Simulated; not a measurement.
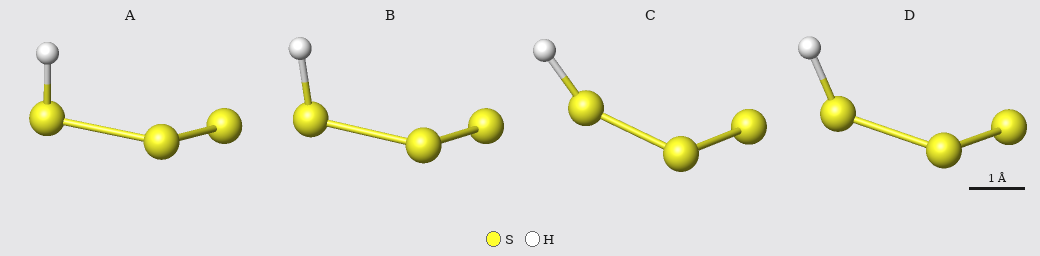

4 geometries from one relaxation of HS$_{3}$ (multiplicity 2), in shuffled order. Style: ball-and-stick. Shown from a free direction.

All numbers below come from UKS PBE-D4/def2-SVP. Settings: force threshold 0.03 eV/Å; at most 250 steps.

Order the frames from highest to lowest energy.

Answer. C, D, B, A. They are steps 0, 1, 2, 6, at +1.503 eV, +0.516 eV, +0.125 eV relative to the last. After 6 geometry steps the energy has fallen by 1.503 eV. The largest force component goes from 3.6 to 0.0076 eV/Å. The largest move after the best rigid fit is that of an S atom, 0.44 Å. Largest moves by element: S 0.44 Å, H 0.43 Å. Among the contacts that change: S–S 1.933 → 2.179 Å, S–S 2.087 → 1.963 Å, H–S 1.360 → 1.366 Å. Among the angles between lasting bonds that change: S–S–H 143.7° → 93.7°. The run took 11 s on 2 threads of Intel Xeon Platinum 8259CL @ 2.50GHz, with other jobs on the host.
